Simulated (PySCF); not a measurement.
**C₂H₁₀AlB: density, localisation and related maps**

```tsv
atom	x (Å)	y (Å)	z (Å)
Al	0.1267	-0.0981	0.0927
C	-0.3606	-0.6567	1.8932
H	-0.4447	-1.7555	1.9521
H	-1.3243	-0.2317	2.2145
H	0.4031	-0.3607	2.6318
C	1.7674	-0.5246	-0.8658
H	1.7727	-0.1238	-1.8912
H	1.9129	-1.6163	-0.9291
H	2.6501	-0.1199	-0.3424
B	-1.3437	1.1203	-0.9699
H	-2.3809	1.4204	-0.4254
H	-1.1225	1.4959	-2.0979
H	-1.2842	-0.1615	-0.9848
H	-0.3912	1.5682	-0.2346
```

Geometry: PBE0-D3(BJ)/def2-SVP.

Computed with PBE0/pcSseg-1 Al:pcSseg-2, SCF density, gas phase, non-relativistic (PySCF 2.14.0).

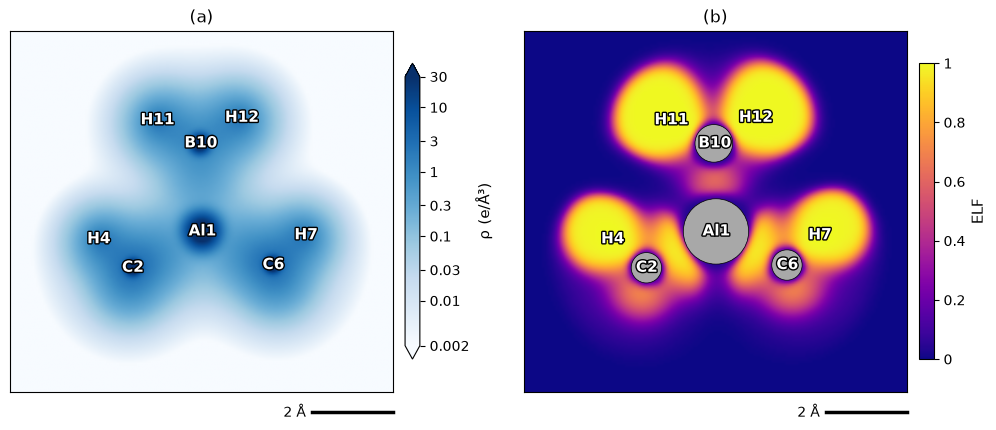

Figure 1. (a) total electron density; (b) ELF on the plane of atoms Al1, B10 and H12. Grey discs cover the atomic cores in the ELF map.

**Interpret the plot.**

The plane passes through Al, C, H and B nuclei.
C–Al (1.95 Å): the density is about 0.76 e/Å³ at the midpoint; the ELF peaks at about 0.95 between the atoms: a shared but strongly polarised pair.
Al–B (2.19 Å): the density is about 0.42 e/Å³ at the midpoint; the ELF peaks at about 0.60 in the valence shell of B, 0.9 Å from its nucleus, and is about 0.55 at the midpoint.
C–H (1.10 Å): the density is about 1.9 e/Å³ at the midpoint; the ELF climbs to about 1 towards the hydrogen, as it does in any bond to H (a covalent bond by its length).
B–H (1.21 Å): ρ at the midpoint is about 1.2 e/Å³; the ELF climbs to about 1 towards the hydrogen; a covalent bond by its length.

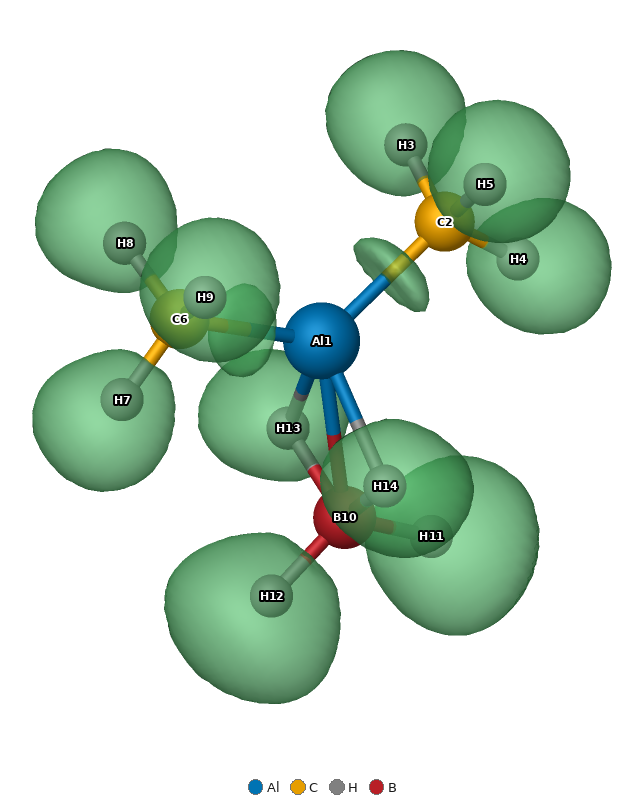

Figure 2. Isosurface of the ELF at 0.9 (green), seen at a tilt. Core shells and regions of very low density are left out.

**Where are the electrons localised?**

At this value the surface marks out two regions between bonded Al–C atoms (shared pairs) and ten regions around hydrogen nuclei.

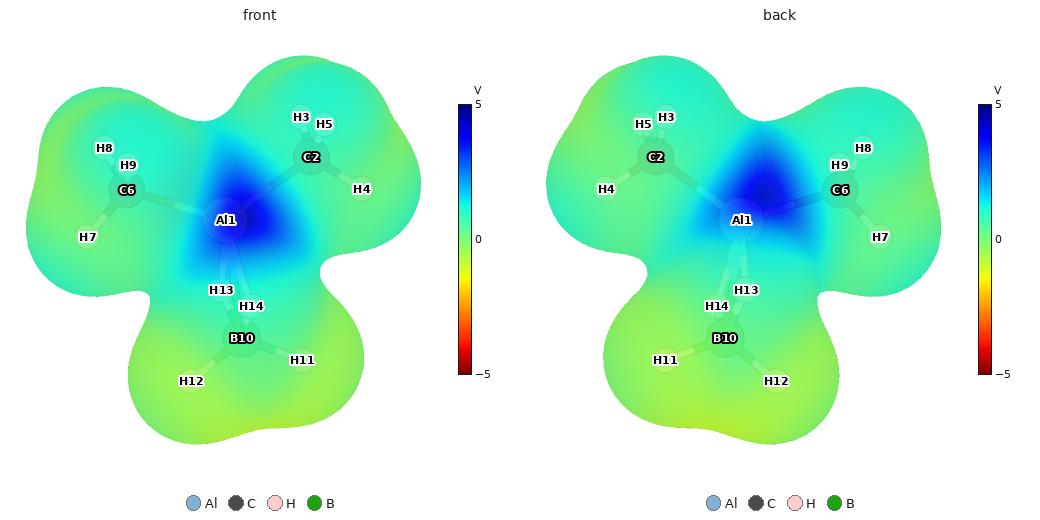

Figure 3. The molecular electrostatic potential painted on the density surface at 0.004 e/bohr³, seen from the front and from behind; red is negative and blue positive.

**Describe the electrostatic potential map.**

The most negative region (about −0.8 V) lies over H11, the most positive (about +4.2 V) over Al1.

**How polar is the molecule by this calculation?**

Its dipole moment is 2.00 D.

Run time: the PBE0/pcSseg-1 Al:pcSseg-2 NMR shielding run behind this (14 atoms in its input) took 16 s of wall time on one thread of Arm Neoverse V1, with a peak memory of 0.7 GiB. The host was shared, so the time is rough.
